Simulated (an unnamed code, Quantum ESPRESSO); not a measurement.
# blue phosphorene, 1 layer: the dipole at a withheld member of a series

How the rows were computed: Quantum ESPRESSO 7.5, PBE, GBRV ultrasoft. Cell and atoms are relaxed without a field with a D3(BJ) correction and then held. Sawtooth field with dipole correction, 17 Å of vacuum in the starting cell, Fermi-Dirac smearing of 0.002 Ry; bands along a path at each field. The series steps the field along the normal.

| field along the normal | dipole (e Å) |
| --- | --- |
| 0 V/Å | −0.0000 |
| 0.05 V/Å | 0.0095 |
| 0.1 V/Å | 0.0190 |
| 0.2 V/Å | 0.0381 |
| 0.3 V/Å | 0.0571 |

To predict: What is the dipole at 0.4 V/Å?

**Worked estimate.** The rows at 0.2 V/Å and 0.3 V/Å give a slope of (0.0571 − (0.0381))/(0.3 − (0.2)) = 0.19, so a straight line gives 0.0761 e Å. A parabola through these and the row at 0.1 V/Å gives 0.0760 e Å.

**The withheld run.** 0.0762 e Å. The line misses by −0.0001 and the parabola by −0.0002 e Å. Both misses are under 5 % of the step from the nearer row.

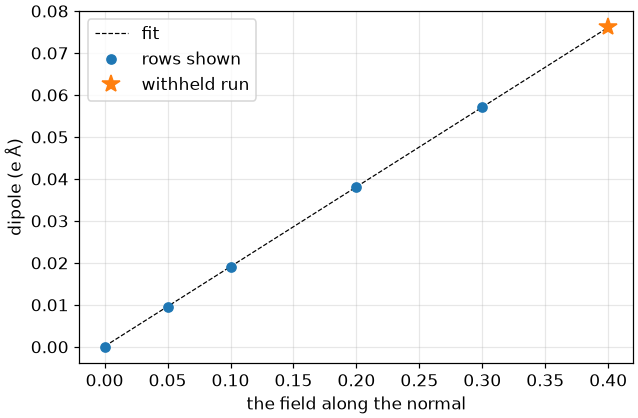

The rows shown, the fit and the withheld run.

Caveats: Ions are held; semilocal gaps are too small; in strong fields empty levels can belong to the vacuum; one stacking. Members without a usable value, or on the other side of zero field or charge, are not listed.

Wall times in the study that this comes from, which may hold more runs than are used here (PBE, P, 2 atoms), all on 4 MPI ranks of Arm Neoverse V1, shared host:

| program | run | k-mesh | cutoff | runs | wall time |
| --- | --- | --- | --- | --- | --- |
| Quantum ESPRESSO's pw.x | SCF | 12×12×1 | 40 Ry | 11 | 17 to 20 s each |
| Quantum ESPRESSO's pp.x | post-processing | – | – | 11 | 0.79 to 0.8 s each |
| Quantum ESPRESSO's pw.x | bands at fixed density | – | 40 Ry | 11 | 11 s each |

Each time is that of one step. Some steps read the files of earlier runs, which need not all be listed here.
